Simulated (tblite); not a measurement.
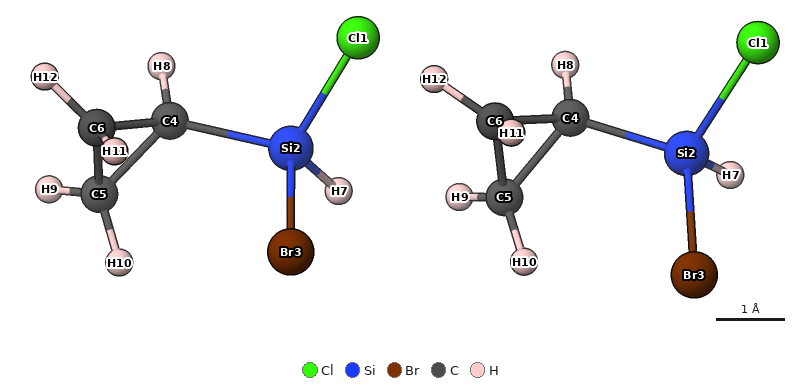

Two geometries of C3H6BrClSi, drawn at one scale. One is the start of a relaxation, the other its converged end. Style: ball-and-stick. Shown face on.

Method: tblite, GFN2-xTB geometry optimisation, gas phase. 

Which one is relaxed?

Answer. The left one is the relaxed one. After 75 geometry steps the energy has fallen by 39.4 kJ/mol. The atom that moves furthest after the best rigid fit is Br3 (0.40 Å). By element the largest moves are Br 0.40 Å, H 0.34 Å, Cl 0.16 Å, C 0.13 Å, Si 0.10 Å. Among the contacts that change: Cl1–Si2 2.097 → 2.018 Å, Si2–Br3 2.263 → 2.217 Å, C6–H12 1.117 → 1.080 Å, Si2–C4 1.840 → 1.877 Å. Among the angles between lasting bonds that change: Si2–C4–C5 112.1° → 121.0°, C5–C6–H12 111.5° → 118.8°, C4–Si2–H7 106.6° → 113.8°.

Timing: the GFN2-xTB geometry optimisation behind this (12 atoms in its input) took 0.85 s (wall time) on one thread of Arm Neoverse N1, with a peak memory of 0.18 GiB. The host was shared with other jobs.
